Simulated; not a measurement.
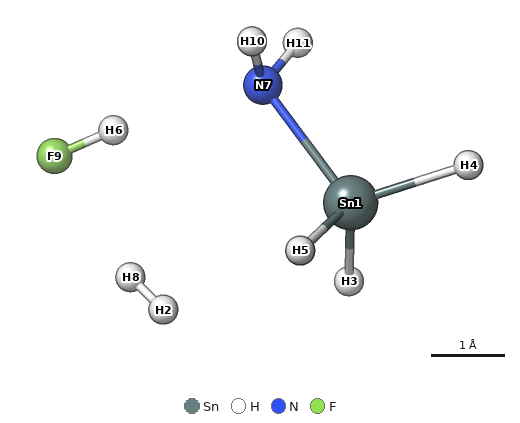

**Figure 1.** The structure as given in the input (ball-and-stick view, seen at a tilt; atoms are numbered from 1 in the order of the input). Sticks mark near contacts. Bond lengths as drawn: F–H 0.92 Å, H–H 0.71 Å, H–N 1.03 Å, H–Sn 1.72 to 1.74 Å and N–Sn 2.10 Å.

Geometry relaxation, with input and output: SnNH$_{8}$F (part 1 of 2)

The run: geometry relaxation of SnNH$_{8}$F. Method and program: RKS PBE-D4/def2-SVP.

It belongs to a series of runs on one base structure; here: end point B relaxed. Figures and captions count atoms from 1; the log counts them from 0 in places.

Log:
```
The last accepted step is kept in [file] (removed where the run ends without a failure and the disk answers)
Engine: dft, aarch64-unknown-linux-gnu
Functional definition: PBE
  parameter kappa = 0.804
  parameter beta = 0.06672455060314922
  exchange = pbe_x(kappa = kappa, mu = beta*pi^2/3)
  correlation = pbe_c(beta = beta)
1075 factors; their error is unknown
mean field evaluation 1: about -10149.4865 eV, gradient 6.8e1 eV
mean field evaluation 2: about -10104.2598 eV, gradient 1.4e2 eV
mean field evaluation 4: about -10158.4034 eV, gradient 1.4e1 eV
mean field evaluation 8: about -10158.7421 eV, gradient 1.5e-1 eV
mean field evaluation 16: about -10158.7112 eV, gradient 9.8e-5 eV
mean field -10158.71117686 eV, -373.3257499280 hartree, gradient 1.1e-5 eV, S^2 0.000000; 0 other end points of the search recorded, 0 dependent functions left out
the calculation of the forces begins
reference -10158.71121903 eV, -373.3257514775 hartree; 23, 23 occupied and 71, 71 virtual orbitals, 1075 factors
relax step   1: F+E_penalty+E_count = -10158.86357481 eV  Δ(F+E_penalty+E_count) = +0.000e0 eV  max|allowed force component| = 2.182e0 eV/Å  Δτ_max = 0.0000 Å  (26 SCF iters, accepted)
these checks for a lower state are left out or cut short: starts, cluster_reference, orbital_swaps, neighbouring_geometries, increment
1075 factors; their error is unknown
mean field -10158.94914018 eV, -373.3344949186 hartree, gradient 2.6e-5 eV, S^2 0.000000; 0 other end points of the search recorded, 0 dependent functions left out
[... from here on the field's lines of each further geometry are left out, up to the last ...]
relax step   2: F+E_penalty+E_count = -10159.10511881 eV  Δ(F+E_penalty+E_count) = -2.415e-1 eV  max|allowed force component| = 8.581e-1 eV/Å  Δτ_max = 0.1949 Å  (26 SCF iters, accepted)
relax step   3: F+E_penalty+E_count = -10159.23063634 eV  Δ(F+E_penalty+E_count) = -1.255e-1 eV  max|allowed force component| = 5.747e-1 eV/Å  Δτ_max = 0.1951 Å  (27 SCF iters, accepted)
relax step   4: F+E_penalty+E_count = -10159.26029150 eV  Δ(F+E_penalty+E_count) = -2.966e-2 eV  max|allowed force component| = 6.186e-1 eV/Å  Δτ_max = 0.1924 Å  (28 SCF iters, accepted)
relax step   5: F+E_penalty+E_count = -10159.28298487 eV  Δ(F+E_penalty+E_count) = -2.269e-2 eV  max|allowed force component| = 2.366e-1 eV/Å  Δτ_max = 0.1640 Å  (28 SCF iters, accepted)
relax step   6: F+E_penalty+E_count = -10159.28718053 eV  Δ(F+E_penalty+E_count) = -4.196e-3 eV  max|allowed force component| = 9.891e-2 eV/Å  Δτ_max = 0.0342 Å  (27 SCF iters, accepted)
relax step   7: F+E_penalty+E_count = -10159.28833284 eV  Δ(F+E_penalty+E_count) = -1.152e-3 eV  max|allowed force component| = 5.008e-2 eV/Å  Δτ_max = 0.0513 Å  (28 SCF iters, accepted)
relax step   8: F+E_penalty+E_count = -10159.29222638 eV  Δ(F+E_penalty+E_count) = -3.894e-3 eV  max|allowed force component| = 8.777e-2 eV/Å  Δτ_max = 0.1040 Å  (27 SCF iters, accepted)
relax step   9: F+E_penalty+E_count = -10159.29687561 eV  Δ(F+E_penalty+E_count) = -4.649e-3 eV  max|allowed force component| = 3.854e-1 eV/Å  Δτ_max = 0.1953 Å  (28 SCF iters, accepted)
relax step  10: F+E_penalty+E_count = -10159.30140735 eV  Δ(F+E_penalty+E_count) = -4.532e-3 eV  max|allowed force component| = 4.031e-1 eV/Å  Δτ_max = 0.0913 Å  (27 SCF iters, accepted)
relax step  11: F+E_penalty+E_count = -10159.31202827 eV  Δ(F+E_penalty+E_count) = -1.062e-2 eV  max|allowed force component| = 5.277e-1 eV/Å  Δτ_max = 0.1930 Å  (27 SCF iters, accepted)
relax step  12: F+E_penalty+E_count = -10159.31757041 eV  Δ(F+E_penalty+E_count) = -5.542e-3 eV  max|allowed force component| = 5.689e-1 eV/Å  Δτ_max = 0.1876 Å  (27 SCF iters, accepted)
relax step  13: F+E_penalty+E_count = -10159.32788521 eV  Δ(F+E_penalty+E_count) = -1.031e-2 eV  max|allowed force component| = 5.546e-1 eV/Å  Δτ_max = 0.1919 Å  (27 SCF iters, accepted)
relax step  14: F+E_penalty+E_count = -10159.36290476 eV  Δ(F+E_penalty+E_count) = -3.502e-2 eV  max|allowed force component| = 2.035e-1 eV/Å  Δτ_max = 0.1998 Å  (26 SCF iters, accepted)
relax step  15: F+E_penalty+E_count = -10159.37268551 eV  Δ(F+E_penalty+E_count) = -9.781e-3 eV  max|allowed force component| = 2.119e-1 eV/Å  Δτ_max = 0.2000 Å  (28 SCF iters, accepted)
relax step  16: F+E_penalty+E_count = -10159.38288331 eV  Δ(F+E_penalty+E_count) = -1.020e-2 eV  max|allowed force component| = 1.335e-1 eV/Å  Δτ_max = 0.1951 Å  (27 SCF iters, accepted)
relax step  17: F+E_penalty+E_count = -10159.38813454 eV  Δ(F+E_penalty+E_count) = -5.251e-3 eV  max|allowed force component| = 1.611e-1 eV/Å  Δτ_max = 0.1035 Å  (27 SCF iters, accepted)
relax step  18: F+E_penalty+E_count = -10159.39574854 eV  Δ(F+E_penalty+E_count) = -7.614e-3 eV  max|allowed force component| = 1.706e-1 eV/Å  Δτ_max = 0.1301 Å  (27 SCF iters, accepted)
relax step  19: F+E_penalty+E_count = -10159.40139400 eV  Δ(F+E_penalty+E_count) = -5.645e-3 eV  max|allowed force component| = 1.182e-1 eV/Å  Δτ_max = 0.1117 Å  (27 SCF iters, accepted)
relax step  20: F+E_penalty+E_count = -10159.40562813 eV  Δ(F+E_penalty+E_count) = -4.234e-3 eV  max|allowed force component| = 3.184e-1 eV/Å  Δτ_max = 0.1952 Å  (27 SCF iters, accepted)
relax step  21: F+E_penalty+E_count = -10159.40879031 eV  Δ(F+E_penalty+E_count) = -3.162e-3 eV  max|allowed force component| = 1.994e-1 eV/Å  Δτ_max = 0.0778 Å  (28 SCF iters, accepted)
relax step  22: F+E_penalty+E_count = -10159.41194522 eV  Δ(F+E_penalty+E_count) = -3.155e-3 eV  max|allowed force component| = 6.672e-2 eV/Å  Δτ_max = 0.0556 Å  (27 SCF iters, accepted)
relax step  23: F+E_penalty+E_count = -10159.41394726 eV  Δ(F+E_penalty+E_count) = -2.002e-3 eV  max|allowed force component| = 5.891e-2 eV/Å  Δτ_max = 0.1133 Å  (26 SCF iters, accepted)
relax step  24: F+E_penalty+E_count = -10159.41450087 eV  Δ(F+E_penalty+E_count) = -5.536e-4 eV  max|allowed force component| = 7.209e-2 eV/Å  Δτ_max = 0.0889 Å  (27 SCF iters, accepted)
relax step  25: F+E_penalty+E_count = -10159.41491905 eV  Δ(F+E_penalty+E_count) = -4.182e-4 eV  max|allowed force component| = 3.119e-2 eV/Å  Δτ_max = 0.0167 Å  (28 SCF iters, accepted)
relax step  26: F+E_penalty+E_count = -10159.41491586 eV  Δ(F+E_penalty+E_count) = +3.190e-6 eV  max|allowed force component| = 4.047e-2 eV/Å  Δτ_max = 0.0104 Å  (28 SCF iters, rejected (line search))
the calculation of the forces begins
reference -10159.25034249 eV, -373.3455638992 hartree; 23, 23 occupied and 71, 71 virtual orbitals, 1075 factors
relax step  27: F+E_penalty+E_count = -10159.41512120 eV  Δ(F+E_penalty+E_count) = -2.022e-4 eV  max|allowed force component| = 2.539e-2 eV/Å  Δτ_max = 0.0051 Å  (22 SCF iters, accepted)
```

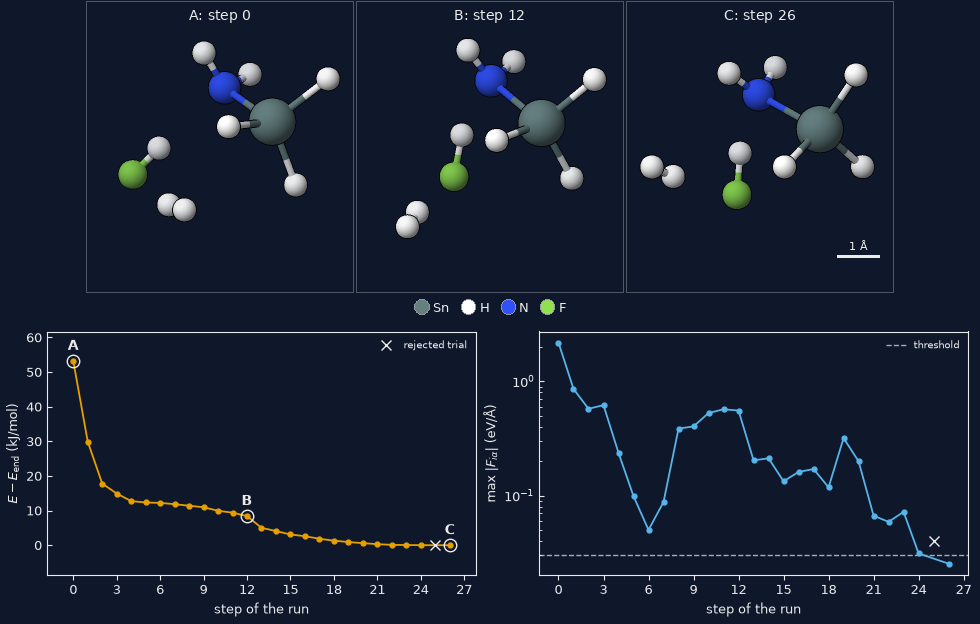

**Figure 2.** Frames of the relaxation (ball-and-stick view, seen at a tilt) above the curves, on which the letters mark them (the first geometry is step 0 here and step 1 in the log).

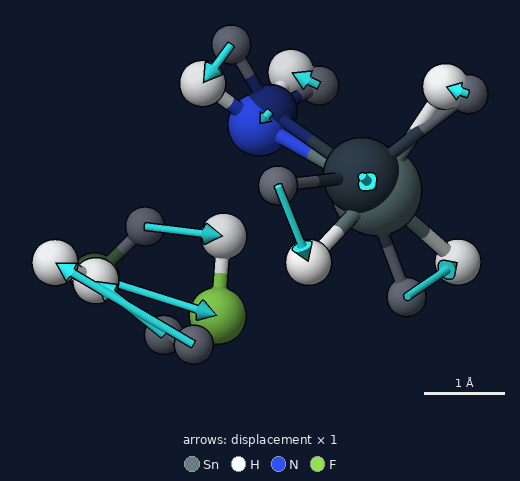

**Figure 3.** Start (faint) and end (solid) with the displacements as teal arrows, at true length (ball-and-stick view, seen at a tilt). The two geometries are laid on each other by the best rigid fit. The largest move after the best rigid fit is that of H2, 2.04 Å. Largest moves by element: H 2.04 Å, F 1.73 Å, Sn 0.40 Å, N 0.22 Å. Among the contacts that change: H6–F9 0.920 → 1.005 Å, H2–H8 0.707 → 0.773 Å, Sn1–N7 2.098 → 2.121 Å, Sn1–H5 1.721 → 1.713 Å. Among the angles that change: H4–Sn1–N7 110.9° → 108.2°, Sn1–N7–H11 109.9° → 112.3°, H3–Sn1–H5 113.3° → 115.6°. Over 26 geometry steps the energy falls by 53.2 kJ/mol. The largest force component goes from 2.2 to 0.025 eV/Å. The line search rejected the trial step at point 25 (counted from 0) and went back. (Atoms are counted from 1 in the order of the input.)

```
1075 factors; their error is unknown
mean field -10159.25030065 eV, -373.3455623616 hartree, gradient 1.1e-5 eV, S^2 0.000000; 1 other end points of the search recorded, 0 dependent functions left out
the calculation of the forces begins
reference -10159.25034249 eV, -373.3455638992 hartree; 23, 23 occupied and 71, 71 virtual orbitals, 1075 factors
Total energy: -10159.41516304 eV, -373.3516209429 hartree
Atom 0 at    -1.018936    -0.985199    -0.499221 Å, force    -0.007471    -0.005024     0.002921 eV/Å
Atom 1 at     1.392925     2.364917    -1.022198 Å, force     0.001218    -0.002519    -0.000193 eV/Å
Atom 2 at    -0.328773    -2.543114    -0.296488 Å, force     0.001707     0.001040    -0.001492 eV/Å
Atom 3 at    -2.748774    -1.059926    -0.356912 Å, force     0.001433     0.000601    -0.000108 eV/Å
Atom 4 at    -0.558656    -0.152187    -1.924100 Å, force     0.002277     0.001940    -0.000311 eV/Å
Atom 5 at     1.179710    -0.067330     0.645180 Å, force     0.025390    -0.009761    -0.020383 eV/Å
Atom 6 at    -0.268667     0.165252     1.116820 Å, force    -0.002869    -0.004640    -0.002471 eV/Å
Atom 7 at     1.583569     1.657883    -0.775541 Å, force    -0.001670     0.003657    -0.001308 eV/Å
Atom 8 at     1.926585    -0.335628     0.028290 Å, force    -0.018513     0.009005     0.018920 eV/Å
Atom 9 at    -0.574343     1.146080     1.055290 Å, force     0.001945     0.010959    -0.003409 eV/Å
Atom 10 at    -0.584741    -0.190749     2.028881 Å, force    -0.003447    -0.005258     0.007833 eV/Å
Dipole moment:    -0.739619     0.010417     0.280343 e Å
```

Trajectory as extended XYZ (Å, eV, eV/Å), 27 frames, from step=1 to step=27:
```
11
Properties=species:S:1:pos:R:3:forces:R:3 step=1 energy=-10158.86357
Sn   -1.1676   -0.6620   -0.7058   -0.0808  -0.0265   0.0579
H     1.3694    0.6960   -1.5661   -1.2771  -0.4469  -2.1819
H     0.0266   -1.7258   -1.3404    0.0027   0.0007   0.0093
H    -2.6939   -1.4846   -0.5785    0.0004   0.0016   0.0058
H    -1.3497    0.7820   -1.6240    0.0079   0.0056  -0.0016
H     1.6876    0.7053    1.1715   -1.6244  -0.6145   0.1944
N    -0.4853   -0.0568    1.1835    0.4675   0.1154  -0.0836
H     1.7410    0.8313   -0.9800    1.3609   0.4966   2.0884
F     2.5340    1.0430    1.0418    1.1693   0.4563  -0.1423
H    -1.0801    0.7023    1.5427   -0.0293   0.0143   0.0183
H    -0.5820   -0.8306    1.8553    0.0028  -0.0027   0.0352
11
Properties=species:S:1:pos:R:3:forces:R:3 step=2 energy=-10159.10512
Sn   -1.1528   -0.6548   -0.6773    0.0172  -0.0417  -0.2165
H     1.4041    0.7228   -1.6507   -0.0302   0.0080  -0.2234
H     0.0296   -1.7237   -1.3251   -0.0079  -0.0084   0.0083
H    -2.6830   -1.4758   -0.5568    0.0410   0.0390   0.1103
H    -1.3419    0.7818   -1.6089    0.0006  -0.0051   0.0257
H     1.5002    0.6542    1.1561   -0.8581  -0.3262   0.0746
N    -0.3901   -0.0278    1.1807    0.2209   0.0940  -0.0757
H     1.7646    0.8391   -0.9863    0.1176   0.0412   0.1725
F     2.3852    0.9729    1.0907    0.3719   0.1372  -0.0496
H    -1.0114    0.7168    1.5304    0.0466   0.0427   0.0828
H    -0.5047   -0.8055    1.8471    0.0805   0.0194   0.0910
11
Properties=species:S:1:pos:R:3:forces:R:3 step=3 energy=-10159.23064
Sn   -1.1226   -0.6492   -0.6936    0.0013   0.0132   0.0402
H     1.4534    0.7540   -1.6938    0.1919   0.0653   0.2401
H     0.0412   -1.7374   -1.3340    0.0059  -0.0029  -0.0102
H    -2.6539   -1.4530   -0.4894    0.0695   0.0398   0.0722
H    -1.3367    0.7902   -1.6093    0.0119  -0.0055  -0.0087
H     1.3185    0.5831    1.1547   -0.5747  -0.2053   0.0077
N    -0.3277   -0.0008    1.1624   -0.1989  -0.1354   0.3449
H     1.7724    0.8407   -0.9844   -0.1228  -0.0231  -0.2662
F     2.2203    0.9082    1.0988    0.3027   0.0997  -0.0359
H    -0.9493    0.7435    1.5369    0.2193  -0.1817  -0.1014
H    -0.4158   -0.7792    1.8516    0.0940   0.3358  -0.2828
11
Properties=species:S:1:pos:R:3:forces:R:3 step=4 energy=-10159.26029
Sn   -1.1133   -0.6479   -0.6773    0.0179  -0.0198  -0.0223
H     1.5940    0.8308   -1.7573    0.1356   0.0504   0.2516
H     0.0425   -1.7372   -1.3308   -0.0062  -0.0022   0.0183
H    -2.6278   -1.4376   -0.3750    0.0083   0.0088  -0.0115
H    -1.3217    0.7794   -1.6121   -0.0082  -0.0075   0.0279
H     1.1436    0.5100    1.1219   -0.1524  -0.0671   0.0251
N    -0.3214   -0.0038    1.1743   -0.0702   0.1406  -0.5586
H     1.8385    0.8907   -1.0142   -0.1201  -0.0357  -0.2631
F     2.0696    0.8293    1.0630    0.3961   0.1336  -0.0489
H    -0.9131    0.7367    1.5513   -0.2351   0.4175   0.1146
H    -0.3909   -0.7506    1.8562    0.0342  -0.6186   0.4669
11
Properties=species:S:1:pos:R:3:forces:R:3 step=5 energy=-10159.28298
Sn   -1.1429   -0.6685   -0.6624    0.0068   0.0086   0.0268
H     1.7276    0.9048   -1.8168    0.0465   0.0237   0.0868
H     0.0179   -1.7598   -1.3026    0.0036   0.0098   0.0105
H    -2.6590   -1.4535   -0.3693   -0.0135  -0.0136  -0.0195
H    -1.3507    0.7655   -1.5848    0.0120  -0.0002  -0.0015
H     1.1463    0.5028    1.1149    0.2309   0.0747  -0.0240
N    -0.3660   -0.0178    1.1902   -0.0974  -0.0253   0.2103
H     1.9203    0.9398   -1.0637   -0.0581  -0.0233  -0.0958
F     2.0823    0.8213    1.0313   -0.2366  -0.0894   0.0096
H    -0.9529    0.7428    1.5721    0.0701  -0.0683  -0.0734
H    -0.4230   -0.7773    1.8910    0.0358   0.1033  -0.1296
11
Properties=species:S:1:pos:R:3:forces:R:3 step=6 energy=-10159.28718
Sn   -1.1402   -0.6668   -0.6518    0.0070  -0.0024  -0.0076
H     1.7379    0.9235   -1.8381    0.0053   0.0070   0.0428
H     0.0317   -1.7515   -1.2816    0.0079  -0.0045   0.0075
H    -2.6604   -1.4603   -0.3952    0.0071   0.0064   0.0013
H    -1.3313    0.7679   -1.5770    0.0006   0.0031   0.0043
H     1.1499    0.4968    1.1161    0.0402   0.0119  -0.0081
N    -0.3732   -0.0160    1.2038   -0.0668  -0.0122   0.0989
H     1.8903    0.9306   -1.0772   -0.0008   0.0016  -0.0495
F     2.0813    0.8022    1.0182   -0.0481  -0.0268  -0.0075
H    -0.9575    0.7469    1.5795    0.0300  -0.0271  -0.0283
H    -0.4286   -0.7732    1.9033    0.0176   0.0429  -0.0539
11
Properties=species:S:1:pos:R:3:forces:R:3 step=7 energy=-10159.28833
Sn   -1.1347   -0.6697   -0.6476    0.0264   0.0208   0.0501
H     1.7449    0.9594   -1.8740    0.0052   0.0007   0.0238
H     0.0478   -1.7538   -1.2614   -0.0042   0.0080   0.0101
H    -2.6541   -1.4618   -0.3952   -0.0142  -0.0108  -0.0148
H    -1.3201    0.7667   -1.5718    0.0038  -0.0051  -0.0001
H     1.1415    0.4769    1.1229    0.0121   0.0176  -0.0024
N    -0.3922   -0.0142    1.2174    0.0055  -0.0072   0.0272
H     1.9030    0.9434   -1.1159   -0.0009   0.0074  -0.0028
F     2.0769    0.7648    1.0199   -0.0298  -0.0267  -0.0393
H    -0.9687    0.7569    1.5868    0.0106  -0.0429  -0.0199
H    -0.4443   -0.7685    1.9188   -0.0145   0.0382  -0.0319
11
Properties=species:S:1:pos:R:3:forces:R:3 step=8 energy=-10159.29223
Sn   -1.1291   -0.6766   -0.6258    0.0318   0.0107   0.0372
H     1.7782    1.0295   -1.9068   -0.0006   0.0077  -0.0154
H     0.0733   -1.7575   -1.2075   -0.0159   0.0148   0.0079
H    -2.6527   -1.4732   -0.4136   -0.0081  -0.0083  -0.0056
H    -1.2982    0.7599   -1.5530    0.0086  -0.0073  -0.0022
H     1.1254    0.4410    1.1010   -0.0412   0.0097   0.0259
N    -0.4231   -0.0107    1.2478    0.0878   0.0249  -0.0820
H     1.9280    0.9824   -1.1491   -0.0044   0.0007   0.0125
F     2.0654    0.6865    0.9523    0.0031  -0.0230  -0.0268
H    -0.9895    0.7741    1.5990   -0.0207  -0.0291   0.0165
H    -0.4779   -0.7554    1.9558   -0.0405  -0.0007   0.0318
11
Properties=species:S:1:pos:R:3:forces:R:3 step=9 energy=-10159.29688
Sn   -1.1026   -0.6849   -0.5848    0.0134  -0.0337  -0.0266
H     1.8149    1.1634   -1.9855    0.0173  -0.0007   0.1148
H     0.1236   -1.7647   -1.1177   -0.0231   0.0142   0.0178
H    -2.6337   -1.4886   -0.4411    0.0197   0.0169   0.0078
H    -1.2323    0.7462   -1.5272    0.0057  -0.0060   0.0083
H     1.0950    0.3708    1.0863    0.2613   0.0541  -0.0229
N    -0.4720    0.0005    1.3059    0.1888   0.0780  -0.1447
H     1.9415    1.0532   -1.2265   -0.0198   0.0122  -0.1111
F     2.0475    0.5218    0.8488   -0.3854  -0.0836   0.0443
H    -1.0274    0.8099    1.6152   -0.0185  -0.0546   0.0453
H    -0.5546   -0.7275    2.0266   -0.0593   0.0032   0.0671
```

Run time: the PBE-D4/def2-SVP relaxation behind this (11 atoms in its input) took 47 s (wall time) on 2 threads of Arm Neoverse V1, with a peak memory of 0.13 GiB. Command: `dft run input.yaml --threads 2 --pin off --max-ram 3072MiB --backend cpu --events-out ev --progress --plain --runs-dir out`. The host was shared, and the program was a development build.
